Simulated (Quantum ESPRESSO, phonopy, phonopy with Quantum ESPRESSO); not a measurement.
# Be2Al (hypothetical, Fm-3m): phonons against volume, part 6 of 6

Which modes of Be2Al (hypothetical) drive its thermal expansion? The crystal structure is hypothetical: it was made by swapping elements on a known structure type.

Quantum ESPRESSO 7.5; DFT PBEsol, scalar-relativistic, plane waves, GBRV ultrasoft pseudopotentials.

So far. Step 16 (Lattice dynamics at this volume, V/V0 1.03): The time given is that of the 2 pw.x runs on displaced cells behind this step.

## (17) Ground state at this cell, V/V0 0.97

A tight ground state at this cell gives the energy of this member; its pressure is the stress at this cutoff, which can carry an offset from the finite basis.

This step: DFT PBEsol, scalar-relativistic, plane waves, GBRV ultrasoft pseudopotentials (Quantum ESPRESSO 7.5).

System of this step: Be2Al (hypothetical). Symmetry: Fm-3m, No. 225, cubic system. The conventional cell has a = 5.390 Å, b = 5.390 Å, c = 5.390 Å, α = 90.00°, β = 90.00°, γ = 90.00°. Be has 4 Al at 2.33 Å nearest. Nearest to Al lie 8 Be at 2.33 Å. Farther neighbours are not listed.

File scf.in:

```
&CONTROL
  calculation = 'scf'
  prefix      = 'x'
  outdir      = './tmp'
  pseudo_dir  = './pseudo'
  tprnfor     = .true.
  tstress     = .true.
/
&SYSTEM
  ibrav       = 0
  nat         = 3
  ntyp        = 2
  ecutwfc     = 45.0
  ecutrho     = 270.0
  occupations = 'smearing'
  smearing    = 'mv'
  degauss     = 0.02
/
&ELECTRONS
  conv_thr         = 1.0d-12
  mixing_beta      = 0.7
  electron_maxstep = 100
/
ATOMIC_SPECIES
 Be      9.0122  Be.upf
 Al     26.9815  Al.upf
CELL_PARAMETERS angstrom
     0.000000000    2.694956399    2.694956399
     2.694956399    0.000000000    2.694956399
     2.694956399    2.694956399    0.000000000
ATOMIC_POSITIONS crystal
 Be     0.250000000   0.250000000   0.250000000
 Be     0.750000000   0.750000000   0.750000000
 Al     0.000000000   0.000000000   0.000000000
K_POINTS automatic
 12 12 12 0 0 0
```

Launch:

```console
OMP_NUM_THREADS=1 mpirun -n 8 pw.x -nk 8 -in scf.in > scf.out
```

Output:

```text
[banner, memory and clock lines left out]
Program PWSCF v.7.5

     Message from routine setup:
     using ibrav=0 with symmetry is DISCOURAGED, use correct ibrav instead

     G-vector sticks info

     bravais-lattice index     =            0
     lattice parameter (alat)  =       7.2022  a.u.
     unit-cell volume          =     264.1690 (a.u.)^3
     number of atoms/cell      =            3
     number of atomic types    =            2
[...]
Total force =     0.000000     Total SCF correction =     0.000000

     Computing stress (Cartesian axis) and pressure

          total   stress  (Ry/bohr**3)                   (kbar)     P=       26.52
   0.00018029  -0.00000000  -0.00000000           26.52       -0.00       -0.00
   0.00000000   0.00018029   0.00000000            0.00       26.52        0.00
  -0.00000000   0.00000000   0.00018029           -0.00        0.00       26.52

     XML data file, charge density, pseudopotentials, collected wavefunctions
[key lines of the parts left out:]
!    total energy              =     -62.73235858 Ry
the Fermi energy is     5.5920 ev
convergence has been achieved in   8 iterations
```

The job ended after 2.7 s (8 MPI ranks of Arm Neoverse V2, shared host; 21 s of CPU time).

The run ends at a pressure of 2.65 GPa.

## (18) Forces on a displaced cell

One atom (for the harmonic constants) or a pair of atoms (for the cubic ones) is moved by a few hundredths of an ångström; the forces on all atoms give a column of force constants. The threshold is tight because the forces are small.

System of this step: Be2Al (hypothetical). It takes space group Cm (No. 8, monoclinic). The conventional cell has a = 13.203 Å, b = 7.622 Å, c = 7.622 Å, α = 90.00°, β = 125.26°, γ = 90.00°. Be has 4 Al at 2.32 to 2.35 Å nearest. Be has 4 Al at 2.33 Å nearest. Nearest to Be lie 4 Al at 2.33 Å. Nearest to Be lie 4 Al at 2.33 Å. Farther neighbours are not listed.

File disp-00001.in:

```
&CONTROL
  calculation = 'scf'
  prefix      = 'x'
  outdir      = './tmp'
  pseudo_dir  = './pseudo'
  tprnfor     = .true.
  disk_io     = 'none'
/
&SYSTEM
  ibrav       = 0
  nat         = 24
  ntyp        = 2
  ecutwfc     = 45.0
  ecutrho     = 270.0
  occupations = 'smearing'
  smearing    = 'mv'
  degauss     = 0.02
/
&ELECTRONS
  conv_thr         = 1.0d-11
  mixing_beta      = 0.7
  electron_maxstep = 100
/
ATOMIC_SPECIES
 Be      9.0122  Be.upf
 Al     26.9815  Al.upf
CELL_PARAMETERS angstrom
     0.000000000    5.389912799    5.389912799
     5.389912799    0.000000000    5.389912799
     5.389912799    5.389912799    0.000000000
ATOMIC_POSITIONS crystal
 Be     0.127623815   0.125000000   0.125000000
 Be     0.625000000   0.125000000   0.125000000
 Be     0.125000000   0.625000000   0.125000000
 Be     0.625000000   0.625000000   0.125000000
 Be     0.125000000   0.125000000   0.625000000
 Be     0.625000000   0.125000000   0.625000000
 Be     0.125000000   0.625000000   0.625000000
 Be     0.625000000   0.625000000   0.625000000
 Be     0.375000000   0.375000000   0.375000000
 Be     0.875000000   0.375000000   0.375000000
 Be     0.375000000   0.875000000   0.375000000
 Be     0.875000000   0.875000000   0.375000000
 Be     0.375000000   0.375000000   0.875000000
 Be     0.875000000   0.375000000   0.875000000
 Be     0.375000000   0.875000000   0.875000000
 Be     0.875000000   0.875000000   0.875000000
 Al     0.000000000   0.000000000   0.000000000
 Al     0.500000000   0.000000000   0.000000000
 Al     0.000000000   0.500000000   0.000000000
 Al     0.500000000   0.500000000   0.000000000
 Al     0.000000000   0.000000000   0.500000000
 Al     0.500000000   0.000000000   0.500000000
 Al     0.000000000   0.500000000   0.500000000
 Al     0.500000000   0.500000000   0.500000000
K_POINTS automatic
 5 5 5 0 0 0
```

Launch:

```console
OMP_NUM_THREADS=1 mpirun -n 4 pw.x -nk 4 -in disp-00001.in > disp-00001.out
```

Output:

```text
[banner, memory and clock lines left out]
Program PWSCF v.7.5

     Message from routine setup:
     using ibrav=0 with symmetry is DISCOURAGED, use correct ibrav instead

     G-vector sticks info

     bravais-lattice index     =            0
     lattice parameter (alat)  =      14.4044  a.u.
     unit-cell volume          =    2113.3519 (a.u.)^3
     number of atoms/cell      =           24
     number of atomic types    =            2
[...]
atom    2 type  1   force =    -0.00000043    0.00026288    0.00026288
     atom    3 type  1   force =     0.00016942   -0.00001814    0.00009680
[...]
atom   23 type  2   force =     0.00006991   -0.00000512   -0.00000512
     atom   24 type  2   force =    -0.00006903   -0.00000538   -0.00000538

     Total force =     0.005217     Total SCF correction =     0.000005
     Message from routine punch:
     Nothing written, as per user request (disk_io='none')
[key lines of the parts left out:]
!    total energy              =    -501.85775948 Ry
the Fermi energy is     5.5649 ev
convergence has been achieved in  13 iterations
```

It took 3.6 min on 4 MPI ranks; 14 min of CPU time.

## (19) Phonons, V/V0 0.97

This step: DFT PBEsol, scalar-relativistic, plane waves, GBRV ultrasoft pseudopotentials (phonopy with Quantum ESPRESSO 4.10.0 / 7.5).

It took 3.6 min on 8 threads; 25 min of CPU time.

Phonopy, no LO-TO term. Phonon branches along the path, in cm⁻¹:

```tsv
point	branch 1	branch 2	branch 3	branch 4	branch 5	branch 6	branch 7	branch 8	branch 9
Γ	0	0	0	295	295	295	503	503	503
X	-173	-173	292	304	418	418	479	479	482
U	-168	-119	236	316	405	462	474	477	480
jump to K	-168	-119	236	316	405	462	474	477	480
Γ	0	0	0	295	295	295	503	503	503
L	-116	-116	214	355	355	424	489	494	494
W	-188	146	146	306	453	455	464	464	482
X	-173	-173	292	304	418	418	479	479	482
```

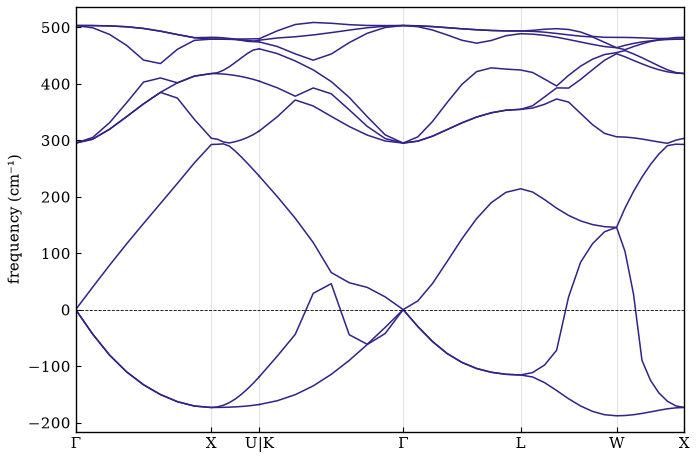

Phonon branches along the path.

The lowest frequency on the path is -188 cm⁻¹, so the cell is unstable here and gives no valid free energy. The highest zone-centre mode (no LO–TO term) moved by +4.1 % for a volume change of -3.0 %.

The time given is that of the 2 pw.x runs on displaced cells behind this step.

## (20) Ground state at this cell, V/V0 1.05

A tight ground state at this cell gives the energy of this member; its pressure is the stress at this cutoff, which can carry an offset from the finite basis.

This step: DFT PBEsol, scalar-relativistic, plane waves, GBRV ultrasoft pseudopotentials (Quantum ESPRESSO 7.5).

System of this step: Be2Al (hypothetical). Symmetry: Fm-3m, No. 225, cubic system. The conventional cell has a = 5.534 Å, b = 5.534 Å, c = 5.534 Å, α = 90.00°, β = 90.00°, γ = 90.00°. Nearest to Be lie 4 Al at 2.40 Å. Al has 8 Be at 2.40 Å nearest. Farther neighbours are not listed.

scf.in: that of step 17 with these lines changed.

```diff
@@ -27,5 +27,5 @@
 CELL_PARAMETERS angstrom
-     0.000000000    2.694956399    2.694956399
-     2.694956399    0.000000000    2.694956399
-     2.694956399    2.694956399    0.000000000
+     0.000000000    2.767096244    2.767096244
+     2.767096244    0.000000000    2.767096244
+     2.767096244    2.767096244    0.000000000
 ATOMIC_POSITIONS crystal
```

Launch:

```console
OMP_NUM_THREADS=1 mpirun -n 8 pw.x -nk 8 -in scf.in > scf.out
```

Output:

```text
[banner, memory and clock lines left out]
Program PWSCF v.7.5

     Message from routine setup:
     using ibrav=0 with symmetry is DISCOURAGED, use correct ibrav instead

     G-vector sticks info

     bravais-lattice index     =            0
     lattice parameter (alat)  =       7.3950  a.u.
     unit-cell volume          =     285.9561 (a.u.)^3
     number of atoms/cell      =            3
     number of atomic types    =            2
[...]
Total force =     0.000000     Total SCF correction =     0.000000

     Computing stress (Cartesian axis) and pressure

          total   stress  (Ry/bohr**3)                   (kbar)     P=      -33.86
  -0.00023016  -0.00000000   0.00000000          -33.86       -0.00        0.00
  -0.00000000  -0.00023016   0.00000000           -0.00      -33.86        0.00
   0.00000000   0.00000000  -0.00023016            0.00        0.00      -33.86

     XML data file, charge density, pseudopotentials, collected wavefunctions
[key lines of the parts left out:]
!    total energy              =     -62.73158990 Ry
the Fermi energy is     4.9694 ev
convergence has been achieved in   8 iterations
```

Run time: 2.8 s. Hardware: 8 MPI ranks; 22 s of CPU time.

The run ends at a pressure of -3.39 GPa.

## (21) A displaced supercell

One atom (for the harmonic constants) or a pair of atoms (for the cubic ones) is moved by a few hundredths of an ångström; the forces on all atoms give a column of force constants. The threshold is tight because the forces are small.

System of this step: Be2Al (hypothetical). The structure is monoclinic, space group Cm (No. 8). Conventional cell: a = 13.556 Å, b = 7.827 Å, c = 7.827 Å, α = 90.00°, β = 125.26°, γ = 90.00°. Nearest to Be lie 4 Al at 2.38 to 2.41 Å. Be has 4 Al at 2.40 Å nearest. Nearest to Be lie 4 Al at 2.40 Å. Nearest to Be lie 4 Al at 2.40 Å. Farther neighbours are not listed.

disp-00001.in: that of step 18 with these lines changed.

```diff
@@ -27,7 +27,7 @@
 CELL_PARAMETERS angstrom
-     0.000000000    5.389912799    5.389912799
-     5.389912799    0.000000000    5.389912799
-     5.389912799    5.389912799    0.000000000
+     0.000000000    5.534192489    5.534192489
+     5.534192489    0.000000000    5.534192489
+     5.534192489    5.534192489    0.000000000
 ATOMIC_POSITIONS crystal
- Be     0.127623815   0.125000000   0.125000000
+ Be     0.127555411   0.125000000   0.125000000
  Be     0.625000000   0.125000000   0.125000000
```

Launch:

```console
OMP_NUM_THREADS=1 mpirun -n 4 pw.x -nk 4 -in disp-00001.in > disp-00001.out
```

Output:

```text
[banner, memory and clock lines left out]
Program PWSCF v.7.5

     Message from routine setup:
     using ibrav=0 with symmetry is DISCOURAGED, use correct ibrav instead

     G-vector sticks info

     bravais-lattice index     =            0
     lattice parameter (alat)  =      14.7900  a.u.
     unit-cell volume          =    2287.6489 (a.u.)^3
     number of atoms/cell      =           24
     number of atomic types    =            2
[...]
atom    2 type  1   force =     0.00000291    0.00023639    0.00023639
     atom    3 type  1   force =     0.00015095   -0.00001122    0.00008461
[...]
atom   23 type  2   force =     0.00005959   -0.00000775   -0.00000775
     atom   24 type  2   force =    -0.00005969   -0.00000790   -0.00000790

     Total force =     0.004096     Total SCF correction =     0.000005
     Message from routine punch:
     Nothing written, as per user request (disk_io='none')
[key lines of the parts left out:]
!    total energy              =    -501.85132232 Ry
the Fermi energy is     4.9416 ev
convergence has been achieved in  13 iterations
```

It took 4 min on 4 MPI ranks; 16 min of CPU time.

## (22) Phonons, V/V0 1.05

This step: DFT PBEsol, scalar-relativistic, plane waves, GBRV ultrasoft pseudopotentials (phonopy with Quantum ESPRESSO 4.10.0 / 7.5).

Run time: 4 min. Hardware: 8 threads.

The lowest frequency on the path is -176 cm⁻¹, so the cell is unstable here and gives no valid free energy. The highest zone-centre mode (no LO–TO term) moved by -6.5 % for a volume change of +5.0 %.

The time given is that of the 2 pw.x runs on displaced cells behind this step.

## (23) Mode Grüneisen parameters

This step: DFT PBEsol, scalar-relativistic, plane waves, GBRV ultrasoft pseudopotentials (phonopy 4.10.0).

Volume series, by row:

```tsv
V/V0	V (Å³/atom)	pressure (GPa)	E - E0 (meV/atom)	gap (eV)	zero-point energy (meV/atom)	lowest on the path (cm⁻¹)	highest at Gamma without the LO-TO term (cm⁻¹)
0.97	13.05	2.652	3.503	0	-	-188.1	503.2
0.985	13.25	1.346	0.956	0	-	-186.3	493.1
1	13.45	0.126	0	0	-	-181.9	483.2
1.015	13.65	-1.013	0.523	0	-	-179.8	473.6
1.03	13.86	-2.076	2.436	0	-	-177.8	464.2
1.05	14.12	-3.386	6.989	0	-	-175.5	451.9
```

The optical frequency at Gamma without the LO-TO term by V/V0:

```tsv
V/V0	mode 4 (cm⁻¹)	mode 7 (cm⁻¹)
0.9700	295	503
0.9850	283	493
1.0000	270	483
1.0150	258	474
1.0300	246	464
1.0500	231	452
```

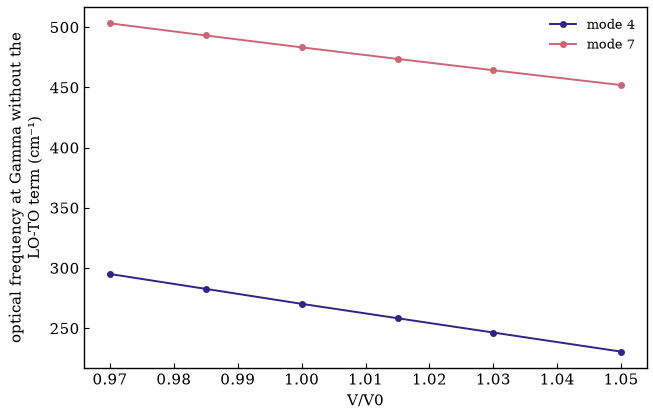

Optical frequency at Gamma without the LO-TO term, plotted against V/V0.

## (24) Results

```json
{"lowest frequency over the volumes": "-188 cm⁻¹"}
```

Imaginary modes appear at V/V0 = 0.97, 0.985, 1, 1.015, 1.03 and 1.05, so too few stable volumes remain for a free-energy fit. Mode Grüneisen parameters diverge near a vanishing branch and are not given. The supercell is small, so only a few wavevectors are exact. In a metal soft modes also hang on the k-mesh and the smearing, which were not converged here. The supercell is small: only its own wavevectors are exact, and branches between them are interpolated and can be misplaced.

[Logs are printed without paths, hosts, clocks, repeated set-up lines and the standing remarks that a program may print on its own settings, such as how far it seeks lower states.]

[Hosts, paths, dates, database ids (printed as entryN), source tags and the programs' standing remarks are cut or masked in the printed files.]

[A step with changed settings may run another functional than the one named; its input shows which.]

[Of the runs on displaced cells, only some may be shown.]
